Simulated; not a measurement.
# Is the response still linear at 0.3 V/Å? H-SiSi-Cl chair monolayer

The dipole of a slab grows in proportion to a weak field along its normal. Does the weak-field slope carry to a strong field?

**Method.** Plane waves with PAW datasets (the program's set soft_2), PBEsol-D3(BJ); atoms held at their relaxed places, 18 Å of vacuum, dipole correction, cell area 12.86 Å², 18×18 k-points, smearing 0.05 eV. Without field the slab has a gap of 1.78 eV.

| run | field (V/Å) | dipole (e·Å) |
| --- | --- | --- |
| run 1 | −0.05 | 0.06001 |
| run 2 | 0.00 | 0.07665 |
| run 3 | 0.05 | 0.09329 |
| run 4 | 0.10 | 0.10992 |
| run 5 | 0.30 | ? |

**Question.** What value belongs in the row marked “?”, and how far can the other rows tell?

A least-squares line through the 4 rows shown has slope 0.332740 and intercept 0.076649; no row lies more than 0.00001 e·Å off it. A perfect conductor with that slope would be 180.95 × 0.33274 / 12.86 = 4.68 Å thick. At 0.30 it gives 0.332740 × 0.30 + 0.076649 = 0.17647 e·Å, beyond the rows fitted. Rounding and scatter of the rows alone allow about ±0.00002 e·Å there.

The run itself gives 0.17632 e·Å: a miss of −0.00015 e·Å. That is under 1 % of the induced dipole, so the response is still linear.

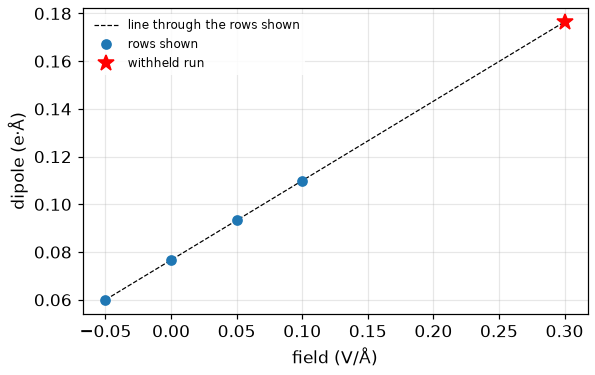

The fit and the withheld run.

Caveats: Ions are held, so this is the electronic response. Of the series that stay linear within 1 %, this collection keeps about one in seven, and it keeps all that bend.

Measured cost of this study's runs, whether or not they are used above (Si2HCl, 4 atoms):

| run | level | k-mesh | cutoff | hardware | runs | wall time |
| --- | --- | --- | --- | --- | --- | --- |
| cell relaxation | PBEsol-D3(BJ) | 12×12×1 | 420 eV | 2 threads of AMD EPYC 9R45 (Zen 5), shared host | 1 | 26 s |
| SCF, bands and DOS | PBEsol-D3(BJ) | 18×18×1 | 420 eV | 2 threads of AMD EPYC 9R45 (Zen 5), shared host | 2 | 37 s each |
| SCF and bands | PBEsol-D3(BJ) | 18×18×1 | 420 eV | 2 threads of AMD EPYC 9R45 (Zen 5), shared host | 3 | 8.2 to 10 s each |
| SCF and bands | PBEsol-D3(BJ) | 18×18×1 | 420 eV | 2 threads of AMD EPYC 9R45 (Zen 5), overloaded host | 1 | 18 s |
| relaxation of atoms | PBEsol-D3(BJ) | 12×12×1 | 420 eV | 2 threads of AMD EPYC 9R45 (Zen 5), shared host | 2 | 8.8 to 11 s each |
| SCF | LDA | 6×6×1 | 420 eV | 2 threads of AMD EPYC 9R45 (Zen 5), shared host | 2 | 2.7 to 4.1 s each |
| SCF | PBE | 6×6×1 | 420 eV | 2 threads of AMD EPYC 9R45 (Zen 5), shared host | 2 | 5 to 5.9 s each |
| SCF | r2SCAN | 6×6×1 | 500 eV | 2 threads of AMD EPYC 9R45 (Zen 5), shared host | 2 | 5.8 to 6.3 s each |
| SCF | HSE06 | 6×6×1 | 420 eV | 2 threads of AMD EPYC 9R45 (Zen 5), shared host | 2 | 23 to 25 s each |
